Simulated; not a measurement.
# Geometry relaxation, with input and output: CoO (part 1 of 2)

System: CoO (P-3m1, 4 atoms in the cell).
Method: DFT PBE+U, scalar-relativistic, plane waves, PAW, Ueff = 3.3 eV on Co d, spin-polarised.

The structure was built on a prototype by a generator; it need not be a known phase. It belongs to a series of runs on one base structure; here: volume 9.613 Å³/atom. Figures and captions count atoms from 1; the log counts them from 0 in places.

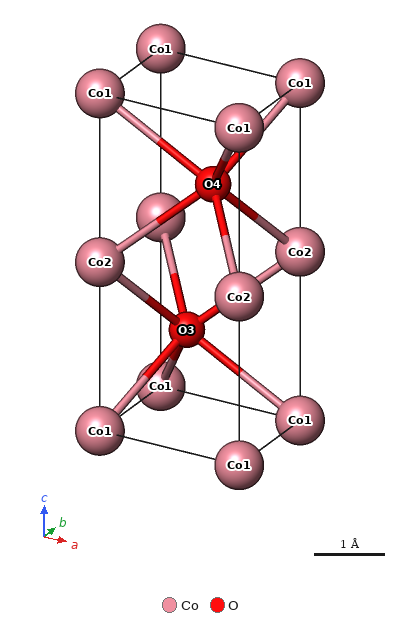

**Figure 1.** The starting structure (ball-and-stick view of the cell of the calculation, seen slightly off an axis; atoms are numbered from 1 in the order of the input). An atom can appear more than once, as a periodic image.

Results in brief

| quantity | value |
| --- | --- |
| outcome | converged |
| space group (tolerance 0.01 Å) | P-3m1 (164) |
| electrons treated | 46 |
| free energy | −11381.8179 eV |
| Fermi energy | 13.456 eV |
| gap on the k-point mesh | none (metallic) |
| net moment of the cell | 4.00 μB |
| integrated absolute moment | 4.09 μB |
| pressure | −0.37 GPa |
| final volume | 38.45 Å³ |
| largest force (length of the vector) at the end | 0.002 eV/Å |
| final cell | a = 2.974 Å, b = 2.974 Å, c = 5.021 Å, α = 90.00°, β = 90.00°, γ = 120.00° |
| hardware | 2 threads of Arm Neoverse V1, 24 GiB of memory available, shared host |
| wall time | 45 s (CPU time 85 s) |
| peak memory | 0.54 GiB |

The input
```yaml
crystal:
  lattice:
    - [2.9733048593, 0.0, 0.0]
    - [-1.4866524296, 2.5749575413, 0.0]
    - [0.0, 0.0, 5.0221900444]
  atoms:
    - { symbol: Co, position: [0.0, 0.0, 0.0], spin: 1.48 }
    - { symbol: Co, position: [0.0, 0.0, 0.5], spin: 2.68 }
    - { symbol: O, position: [0.3333333333, 0.6666666667, 0.2454447146] }
    - { symbol: O, position: [0.6666666667, 0.3333333333, 0.7545552854] }
basis:
  ecutwfc: 420
  ecutrho_ratio: 4
kpoints:
  mp_grid: { grid: [12, 12, 6] }
hamiltonian:
  xc: pbe
  hubbard:
    sites:
      - { species: Co, l: d, u_eff: 3.3, starting_ns: start.occupation_matrices }
    ns_hold: { iters: 6 }
scf:
  occupations: { method: gaussian, width: 0.05 }
  lower_state_search: "off"
output:
  forces: true
  stress: true
  eigenvalues: true
  populations: true
magnetization:
  spin_polarized: true
relax:
  f_tol: 0.01
  max_steps: 40
  cell: { stress_tol: 0.1, fix: [volume] }
```

Launch command:
```bash
dft run input.yaml --threads 2 --pin off --max-ram 2662MiB --backend cpu --events-out ev --progress --plain --runs-dir out
```

Output
```
Co: projections on atomic orbitals take those of the free atom [Ne] 3s2 3p6 3d7 4s2, of charge +0.00 (hamiltonian.pseudopotentials.projection_atoms); the dataset's partial waves leave at most 1.4e-6 of an orbital's norm unspanned inside its sphere
O: projections on atomic orbitals take those of the free atom [He] 2s2 2p4, of charge +0.00 (hamiltonian.pseudopotentials.projection_atoms); the dataset's partial waves leave at most 1.9e-8 of an orbital's norm unspanned inside its sphere
hamiltonian.hubbard.sites[].starting_ns: atoms 0, 1 take their starting occupation matrices from start.occupation_matrices, whose run converged (SHA-256 )
Engine: dft, aarch64-unknown-linux-gnu
Pseudopotentials: kind: paw
Pseudopotential: Co, paw, valence charge 17, recommended cutoff 420 eV (normal), Co.paw
Pseudopotential: O, paw, valence charge 6, recommended cutoff 420 eV (normal), O.paw
Functional definition: PBE
  parameter kappa = 0.804
  parameter beta = 0.06672455060314922
  exchange = pbe_x(kappa = kappa, mu = beta*pi^2/3)
  correlation = pbe_c(beta = beta)
Crystal: 4 atoms, lattice volume = 38.451 Å³
Basis set: ecut = 420 eV, 737 PW (Γ), exchange–correlation on 40×40×72 points (8 copies of the dense FFT grid, shifted against one another)
Bands: 31, of which v1, the nominal top of the filled ones, is band 23 counted from 1 (22 counted from 0)
Symmetry: 12 space group operations
Space group: P-3m1 (ITA 164), of the structure as read, at distance tolerance 3.4e-5 Å
Magnetic group: BNS 164.85 (UNI 1315), of the structure as read, at distance tolerance 3.4e-5 Å
k-points: 100 of 864
Non-local potential: Co, projectors of the file, l = 0: 3, l = 1: 2, l = 2: 3, l = 3: 1
Non-local potential: O, projectors of the file, l = 0: 2, l = 1: 2, l = 2: 1
PAW form: soft (Blöchl's): semilocal exchange-correlation on the pseudo side does not see the compensation charge
PAW one-centre angular grid: Co, 590 points (default); XC on 64 Gauss nodes
PAW one-centre angular grid: O, 110 points (default); XC on 64 Gauss nodes
Initial density: superposition of atomic densities (chi_scale 0.1, normalization cell, long waves kept (reshape's long-wave potential 0.02 eV rms))
Starting moments: Σ|m| = 4.16 μB on 2 of 4 sites
Initial wavefunctions: pseudopotential atomic-orbital guess
Functional: x = pbe(κ = 0.804, μ = 0.2195149727645171), c = pbe(β = 0.06672455060314922)
SCF iter   1: F=—  HF=-11386.520718 eV  |F-HF|=—  |Δ(HF+E_count)|=         —  Δρ=2.70e-1 (↑1.60e-1 ↓2.70e-1)  dr2=5.47e1  dr2_m=1.99e0  M=2.474 μB ∫|m|=2.521 μB  β_m=0.30  ethr=3.10e-3  ⟨swp⟩=5.6  Hψ=22314  notcnv=0
preconditioner: auto → Kerker (q_TF=auto, 2.811 Å⁻¹)  [metal: Δε(μ)=0.005 eV  Ē_g=12.607 eV  σ=0.050 eV  W_gap=0.06  n_scr=22 (ndim 8)  ℏωp=32.8 eV  f_vac=0.000  D(μ)=5.43/eV (n_scr^D=98)]
spin=Collinear: Kerker preconditioning applied to the charge; magnetization (m = ρ↑ − ρ↓) channel mixes plain (no charge-response kernel on spin).
SCF iter   2: F=—  HF=-11381.539211 eV  |F-HF|=—  |Δ(HF+E_count)|=    4.98e0  Δρ=1.03e-1 (↑4.20e-2 ↓1.03e-1)  dr2=1.92e0  dr2_m=7.96e-1  M=4.000 μB ∫|m|=4.014 μB  β_m=1.00  ethr=3.10e-3  ⟨swp⟩=3.0  Hψ=14469  notcnv=0  defer=562
SCF iter   3: F=—  HF=-11381.383039 eV  |F-HF|=—  |Δ(HF+E_count)|=   1.56e-1  Δρ=3.96e-2 (↑3.75e-2 ↓3.96e-2)  dr2=8.18e-1  dr2_m=1.00e-2  M=4.000 μB ∫|m|=4.051 μB  β_m=1.00  ethr=3.10e-3  ⟨swp⟩=2.7  Hψ=11422  notcnv=0  defer=536
SCF iter   4: F=—  HF=-11381.720567 eV  |F-HF|=—  |Δ(HF+E_count)|=   3.38e-1  Δρ=3.79e-2 (↑2.31e-2 ↓3.79e-2)  dr2=8.13e-1  dr2_m=3.00e-2  M=3.972 μB ∫|m|=4.013 μB  β_m=0.30  ethr=1.78e-3  ⟨swp⟩=2.9  Hψ=12456  notcnv=0  defer=537
Mixer restart at iter 4: flushing history
spin-set hold released at iteration 4 (site moments contracting): the magnetisation degrees of freedom join the quasi-Newton model from the next iteration; the mixer history was flushed
SCF iter   5: F=—  HF=-11381.694714 eV  |F-HF|=—  |Δ(HF+E_count)|=   2.59e-2  Δρ=7.26e-3 (↑5.73e-3 ↓7.26e-3)  dr2=3.24e-2  dr2_m=2.28e-3  M=4.000 μB ∫|m|=4.068 μB  β_m=0.34  ethr=1.77e-3  ⟨swp⟩=2.1  Hψ=10010  notcnv=0  defer=528
SCF iter   6: F=—  HF=-11381.761692 eV  |F-HF|=—  |Δ(HF+E_count)|=   6.70e-2  Δρ=6.75e-3 (↑6.32e-3 ↓6.75e-3)  dr2=3.20e-2  dr2_m=1.17e-3  M=4.000 μB ∫|m|=4.067 μB  β_m=0.62  ethr=7.04e-5  ⟨swp⟩=2.0  Hψ=10902  notcnv=0  defer=528
SCF iter   7: F=—  HF=-11381.820042 eV  |F-HF|=—  |Δ(HF+E_count)|=   5.83e-2  Δρ=7.22e-3 (↑7.22e-3 ↓4.60e-3)  dr2=4.00e-2  dr2_m=1.13e-3  M=4.000 μB ∫|m|=4.089 μB  β_m=0.62  ethr=6.95e-5  ⟨swp⟩=2.0  Hψ=11332  notcnv=0  defer=528
Mixer restart at iter 7: flushing history
SCF iter   8: F=—  HF=-11381.817769 eV  |F-HF|=—  |Δ(HF+E_count)|=         —  Δρ=1.87e-3 (↑1.87e-3 ↓1.55e-3)  dr2=5.26e-3  dr2_m=1.68e-4  M=4.000 μB ∫|m|=4.090 μB  β_m=0.62  ethr=6.95e-5  ⟨swp⟩=2.1  Hψ=9378  notcnv=0  defer=524
SCF iter   9: F=—  HF=-11381.818183 eV  |F-HF|=—  |Δ(HF+E_count)|=   4.14e-4  Δρ=1.82e-3 (↑1.82e-3 ↓1.61e-3)  dr2=2.48e-3  dr2_m=1.67e-5  M=4.000 μB ∫|m|=4.086 μB  β_m=0.52  ethr=1.14e-5  ⟨swp⟩=2.1  Hψ=8313  notcnv=0  defer=524
SCF iter  10: F=—  HF=-11381.817931 eV  |F-HF|=—  |Δ(HF+E_count)|=   2.52e-4  Δρ=8.14e-4 (↑8.14e-4 ↓6.38e-4)  dr2=1.33e-3  dr2_m=1.95e-5  M=4.000 μB ∫|m|=4.090 μB  β_m=0.58  ethr=5.40e-6  ⟨swp⟩=2.6  Hψ=9601  notcnv=0  defer=522
SCF iter  11: F=—  HF=-11381.817952 eV  |F-HF|=—  |Δ(HF+E_count)|=   2.11e-5  Δρ=2.68e-4 (↑2.68e-4 ↓2.61e-4)  dr2=1.54e-4  dr2_m=1.26e-6  M=4.000 μB ∫|m|=4.089 μB  β_m=0.67  ethr=2.89e-6  ⟨swp⟩=1.0  Hψ=5832  notcnv=0  defer=522
SCF iter  12: F=—  HF=-11381.817969 eV  |F-HF|=—  |Δ(HF+E_count)|=   1.67e-5  Δρ=2.55e-4 (↑1.86e-4 ↓2.55e-4)  dr2=5.15e-5  dr2_m=1.15e-6  M=4.000 μB ∫|m|=4.088 μB  β_m=0.62  ethr=3.34e-7  ⟨swp⟩=2.1  Hψ=8161  notcnv=0  defer=522
SCF iter  13: F=—  HF=-11381.817986 eV  |F-HF|=—  |Δ(HF+E_count)|=   1.77e-5  Δρ=9.66e-5 (↑7.89e-5 ↓9.66e-5)  dr2=6.61e-6  dr2_m=4.44e-7  M=4.000 μB ∫|m|=4.088 μB  β_m=0.71  ethr=1.12e-7  ⟨swp⟩=2.0  Hψ=9320  notcnv=0  defer=522
SCF iter  14: F=—  HF=-11381.817988 eV  |F-HF|=—  |Δ(HF+E_count)|=   1.92e-6  Δρ=5.64e-5 (↑5.18e-5 ↓5.64e-5)  dr2=2.01e-6  dr2_m=3.10e-7  M=4.000 μB ∫|m|=4.088 μB  β_m=0.81  ethr=1.44e-8  ⟨swp⟩=2.1  Hψ=8122  notcnv=0  defer=522
SCF iter  15: F=—  HF=-11381.817989 eV  |F-HF|=—  |Δ(HF+E_count)|=   9.52e-7  Δρ=3.08e-5 (↑2.80e-5 ↓3.08e-5)  dr2=3.33e-7  dr2_m=1.59e-7  M=4.000 μB ∫|m|=4.088 μB  β_m=0.90  ethr=4.37e-9  ⟨swp⟩=2.3  Hψ=9100  notcnv=0  defer=522
SCF iter  16: F=—  HF=-11381.817990 eV  |F-HF|=—  |Δ(HF+E_count)|=   1.14e-6  Δρ=4.50e-5 (↑4.39e-5 ↓4.50e-5)  dr2=2.41e-6  dr2_m=6.15e-8  M=4.000 μB ∫|m|=4.088 μB  β_m=0.95  ethr=2.17e-10  ⟨swp⟩=10.2  Hψ=30110  notcnv=0  recentre
SCF iter  17: F=—  HF=-11381.817990 eV  |F-HF|=—  |Δ(HF+E_count)|=   1.33e-7  Δρ=1.79e-5 (↑1.67e-5 ↓1.79e-5)  dr2=1.62e-7  dr2_m=4.22e-8  M=4.000 μB ∫|m|=4.088 μB  β_m=0.91  ethr=7.23e-10  ⟨swp⟩=2.0  Hψ=10091  notcnv=0
SCF iter  18: F=—  HF=-11381.817991 eV  |F-HF|=—  |Δ(HF+E_count)|=   3.39e-7  Δρ=2.74e-5 (↑2.74e-5 ↓2.23e-5)  dr2=6.11e-7  dr2_m=2.39e-8  M=4.000 μB ∫|m|=4.088 μB  β_m=0.80  ethr=2.17e-10  ⟨swp⟩=5.0  Hψ=24425  notcnv=0
SCF iter  19: F=-11381.817991 eV  HF=-11381.817991 eV  |F-HF|=8.40e-9  |Δ(HF+E_count)|=   4.44e-8  Δρ=8.61e-6 (↑4.00e-6 ↓8.61e-6)  dr2=2.46e-8  dr2_m=7.02e-9  M=4.000 μB ∫|m|=4.088 μB  ethr=2.17e-10  ⟨swp⟩=2.1  Hψ=21729  notcnv=0
SCF 1 converged in 19 iterations: F = -11381.817991 eV  dr2 = 2.46e-8
  greatest PAW one-centre occupation: 1.003 electrons in one spin orbital (limit 2), on the Co atom at site 1 (counted from 0), in its partial waves of l = 1
relax step   1: F+E_penalty+E_count = -11381.81799058 eV  Δ(F+E_penalty+E_count) = +0.000e0 eV  max|allowed force component| = 4.045e-3 eV/Å  Δτ_max = 0.0000 Å  P = -0.379 GPa  Ω = 38.451 Å³  fix = [volume]  reactions: volume -0.379 GPa  (19 SCF iters, dr2 threshold 1.00e-7 eV, accepted)
Initial density: handed on by an earlier stage of this run
Starting moments: Σ|m| = 4.16 μB on 2 of 4 sites; this step starts from the density that it was given
Initial wavefunctions: those handed on with the density
iter 1 solved again at ethr=1.37e-9 eV; its pass at ethr=3.10e-3 eV (dr2=6.29e-7 eV) is discarded
SCF iter   1: F=—  HF=-11381.817999 eV  |F-HF|=—  |Δ(HF+E_count)|=         —  Δρ=6.90e-5 (↑4.40e-5 ↓6.90e-5)  dr2=9.89e-7  dr2_m=5.55e-7  M=4.000 μB ∫|m|=4.089 μB  β_m=0.30  ethr=1.37e-9  ⟨swp⟩=3.3  Hψ=30326  notcnv=0
preconditioner: auto → Kerker (q_TF=auto, 2.811 Å⁻¹)  [metal: Δε(μ)=0.008 eV  Ē_g=12.451 eV  σ=0.050 eV  W_gap=0.09  n_scr=22 (ndim 8)  ℏωp=32.8 eV  f_vac=0.005  D(μ)=2.75/eV (n_scr^D=34)]
spin=Collinear: Kerker preconditioning applied to the charge; magnetization (m = ρ↑ − ρ↓) channel mixes plain (no charge-response kernel on spin).
SCF iter   2: F=—  HF=-11381.818000 eV  |F-HF|=—  |Δ(HF+E_count)|=   1.19e-7  Δρ=4.89e-5 (↑3.02e-5 ↓4.89e-5)  dr2=4.98e-7  dr2_m=2.74e-7  M=4.000 μB ∫|m|=4.089 μB  β_m=0.63  ethr=1.37e-9  ⟨swp⟩=1.0  Hψ=6200  notcnv=0
SCF iter   3: F=—  HF=-11381.818000 eV  |F-HF|=—  |Δ(HF+E_count)|=   1.50e-7  Δρ=1.68e-5 (↑1.68e-5 ↓1.08e-5)  dr2=1.77e-7  dr2_m=1.36e-8  M=4.000 μB ∫|m|=4.089 μB  β_m=0.55  ethr=1.08e-9  ⟨swp⟩=2.6  Hψ=10737  notcnv=0
SCF iter   4: F=—  HF=-11381.818000 eV  |F-HF|=—  |Δ(HF+E_count)|=   3.16e-8  Δρ=5.24e-6 (↑4.13e-6 ↓5.24e-6)  dr2=2.11e-8  dr2_m=7.23e-10  M=4.000 μB ∫|m|=4.089 μB  β_m=0.63  ethr=3.84e-10  ⟨swp⟩=2.0  Hψ=7657  notcnv=0
SCF iter   5: F=—  HF=-11381.818000 eV  |F-HF|=—  |Δ(HF+E_count)|=  2.73e-10  Δρ=3.86e-6 (↑3.43e-6 ↓3.86e-6)  dr2=1.33e-8  dr2_m=4.22e-10  M=4.000 μB ∫|m|=4.089 μB  β_m=0.62  ethr=4.60e-11  ⟨swp⟩=2.0  Hψ=8104  notcnv=0
SCF iter   6: F=—  HF=-11381.818000 eV  |F-HF|=—  |Δ(HF+E_count)|=   1.04e-9  Δρ=1.04e-6 (↑7.69e-7 ↓1.04e-6)  dr2=9.53e-10  dr2_m=2.73e-11  M=4.000 μB ∫|m|=4.089 μB  β_m=0.79  ethr=2.88e-11  ⟨swp⟩=1.6  Hψ=8294  notcnv=0
SCF iter   7: F=—  HF=-11381.818000 eV  |F-HF|=—  |Δ(HF+E_count)|=  7.09e-11  Δρ=2.60e-7 (↑2.36e-7 ↓2.60e-7)  dr2=8.09e-11  dr2_m=6.93e-13  M=4.000 μB ∫|m|=4.089 μB  β_m=0.79  ethr=2.07e-12  ⟨swp⟩=1.0  Hψ=17723  notcnv=0
Mixer restart at iter 7: flushing history
SCF iter   8: F=—  HF=-11381.818000 eV  |F-HF|=—  |Δ(HF+E_count)|=         —  Δρ=1.97e-7 (↑1.82e-7 ↓1.97e-7)  dr2=4.15e-11  dr2_m=2.92e-13  M=4.000 μB ∫|m|=4.089 μB  β_m=0.79  ethr=1.00e-12  ⟨swp⟩=1.0  Hψ=6200  notcnv=0
SCF iter   9: F=—  HF=-11381.818000 eV  |F-HF|=—  |Δ(HF+E_count)|=   2.39e-7  Δρ=1.38e-5 (↑7.66e-6 ↓1.38e-5)  dr2=2.01e-8  dr2_m=2.64e-8  M=4.000 μB ∫|m|=4.089 μB  β_m=0.89  ethr=1.00e-12  ⟨swp⟩=2.8  Hψ=12084  notcnv=0
SCF iter  10: F=—  HF=-11381.818000 eV  |F-HF|=—  |Δ(HF+E_count)|=   8.34e-8  Δρ=1.26e-5 (↑5.33e-6 ↓1.26e-5)  dr2=1.52e-8  dr2_m=2.12e-8  M=4.000 μB ∫|m|=4.089 μB  β_m=0.95  ethr=1.00e-12  ⟨swp⟩=3.3  Hψ=16316  notcnv=0
SCF iter  11: F=—  HF=-11381.818000 eV  |F-HF|=—  |Δ(HF+E_count)|=   6.47e-8  Δρ=1.15e-5 (↑1.15e-5 ↓8.41e-6)  dr2=7.85e-8  dr2_m=6.30e-9  M=4.000 μB ∫|m|=4.089 μB  β_m=0.77  ethr=1.00e-12  ⟨swp⟩=4.0  Hψ=19278  notcnv=0
SCF iter  12: F=-11381.818000 eV  HF=-11381.818000 eV  |F-HF|=2.30e-9  |Δ(HF+E_count)|=   8.04e-9  Δρ=3.68e-6 (↑3.68e-6 ↓3.19e-6)  dr2=5.95e-9  dr2_m=2.39e-9  M=4.000 μB ∫|m|=4.089 μB  ethr=1.00e-12  ⟨swp⟩=1.1  Hψ=20001  notcnv=0
SCF 2 converged in 12 iterations: F = -11381.818000 eV  dr2 = 5.95e-9
relax step   2: F+E_penalty+E_count = -11381.81800008 eV  Δ(F+E_penalty+E_count) = -9.505e-6 eV  max|allowed force component| = 2.312e-3 eV/Å  Δτ_max = 0.0001 Å  P = -0.368 GPa  Ω = 38.451 Å³  energy of the carried Pulay correction = -2.208e-7 eV  fix = [volume]  reactions: volume -0.368 GPa  (12 SCF iters, dr2 threshold 3.31e-8 eV, accepted)
Initial wavefunctions: pseudopotential atomic-orbital guess (no wavefunctions were taken with the density)
iter 1 solved again at ethr=1.51e-8 eV; its pass at ethr=3.10e-3 eV (dr2=6.97e-6 eV) is discarded
```
